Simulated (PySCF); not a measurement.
# CBr$_{3}$F, SMILES `FC(Br)(Br)Br`: electronic structure

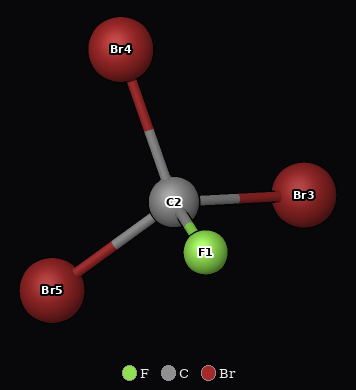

The molecule, with its atoms numbered as below. No frequency check shows the geometry to be a minimum.

Cartesian coordinates (Å):

```
F1      -0.0012   -0.0000    1.7702
C2      -0.0005    0.0000    0.4465
Br3     -0.6829   -1.7125   -0.1773
Br4      1.8247    0.2647   -0.1770
Br5     -1.1414    1.4478   -0.1774
```

Part 1: Bonding charge

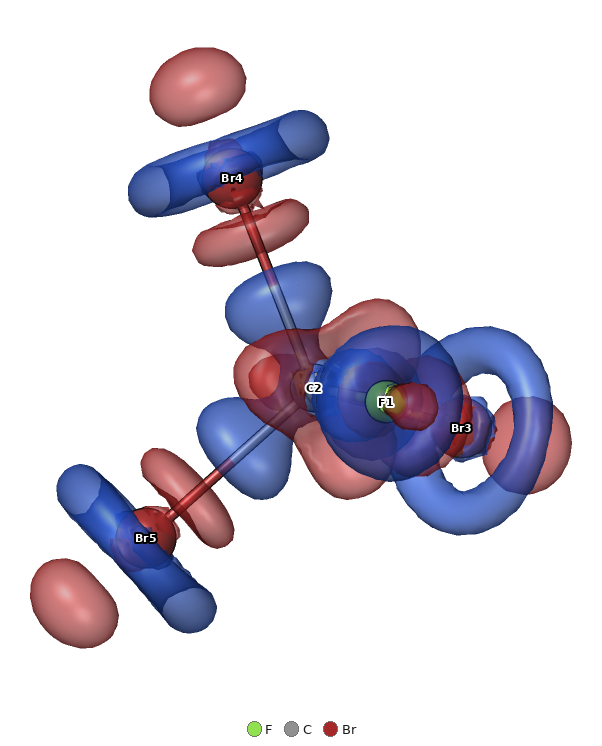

Deformation density (molecule less spherical, spin-averaged free atoms at the same positions), surfaces at ±0.08 e/Å³; blue: gain, red: loss.

Computed with PySCF, ωB97X/def2-TZVP, geometry: GFN2-xTB.

Describe the bonding that the map shows.

Answer. C2–Br5, C2–Br3 and C2–Br4: +0.23 e/Å³ at the bond critical point (bond length 1.95 Å, Mayer order 1.1). F1–C2: +0.16 e/Å³ at the bond critical point (bond length 1.32 Å, Mayer order 1.1). In all, 1.3 electrons gather in the regions of gain relative to the promolecule.

Where do the Hirshfeld charges lie?

Answer. The highest Hirshfeld charge is on C2 (+0.09 e), the lowest on F1 (−0.07 e).

| atom | charge (e) |
| --- | --- |
| F1 | −0.07 |
| C2 | +0.09 |
| Br3 | −0.01 |
| Br4 | −0.01 |
| Br5 | −0.01 |

Part 2: Electrostatic potential

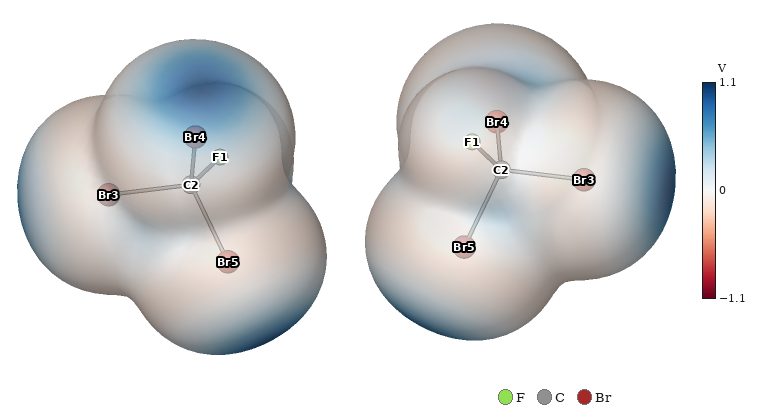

Electrostatic potential on the surface of electron density 0.001 a.u. (back view left, front view right).

Where are the extremes of the potential on the surface?

Answer. Highest: 1.01 V, 2.0 Å from Br4, and at like points elsewhere. Further maxima include 0.35 V, off the F1–C2 bond (1.9 to 2.1 Å from its atoms), and at like points elsewhere. Lowest: −0.16 V, 2.3 Å from Br4, and at like points elsewhere. The surface is sampled at points, so like sites can differ by a few per cent and only the strongest of them is named.

Does Br4 carry a σ-hole?

Answer. Yes: a local maximum of +1.01 V lies on the extension of the C2–Br4 bond.

What volume does the surface enclose, and what is the dipole moment?

Answer. About 135 Å³; the dipole moment is 0.4 D.

Part 3: In an electric field

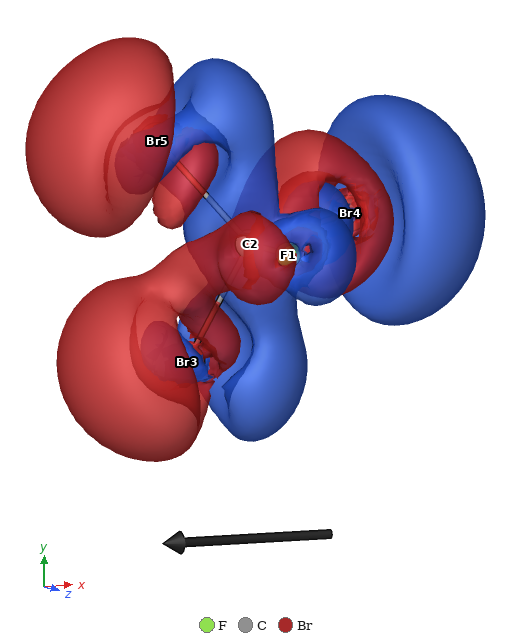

Change of the electron density in a uniform field of 0.21 V/Å along −x (arrow), surfaces at ±0.001 e/Å³ (blue: gain, red: loss).

Method: ωB97X/def2-TZVP; geometry: GFN2-xTB; program: PySCF. A basis without diffuse functions makes polarisabilities too small.

The field was applied in both directions; the picture shows the one opposite to the script's first.

How large is the response?

Answer. The induced dipole is 0.81 D (along the field); α along this axis, from the fields in both directions, is 79 bohr³ (11.8 Å³).

Part 4: Removing or adding an electron

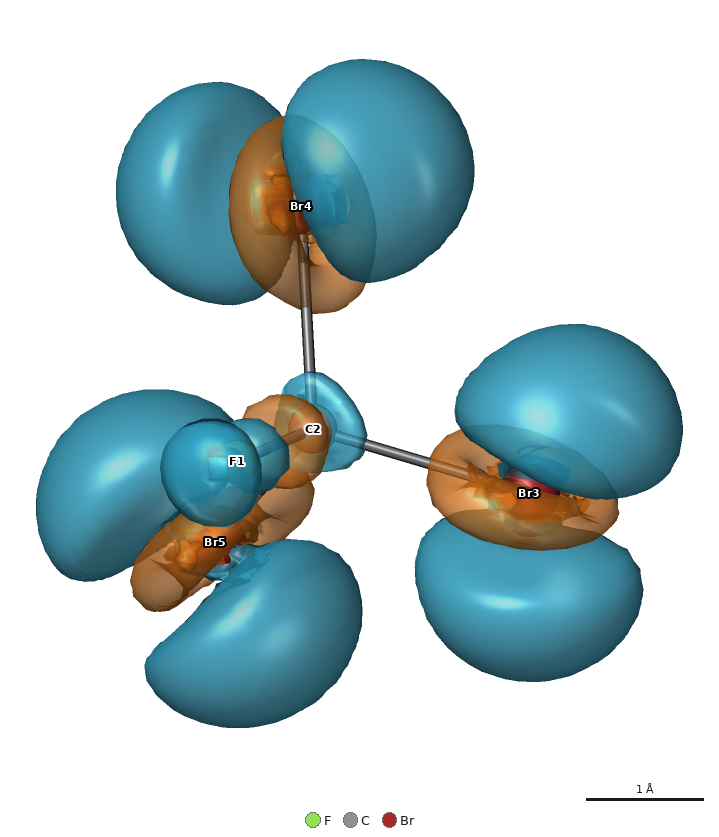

Fukui function f⁻ = ρ(N) − ρ(N−1) at fixed geometry, surfaces at ±0.015 e/Å³ (light blue positive, orange negative).

On which atoms does the density change most on removal of an electron?

Answer. f⁻ (Hirshfeld-condensed) is largest on Br3, Br4 and Br5 (0.31 each); the vertical ionisation energy is 10.73 eV (the stability of the cation's solution wasn't checked). Condensed values hint at sites of electrophilic attack but needn't mark the atom that reacts. Orbital relaxation makes it negative in places (0.11 e in all).

The PySCF runs shown took 49 s, 120 s and 2.4 min on 1 thread of Arm Neoverse V2, with other jobs on the host.
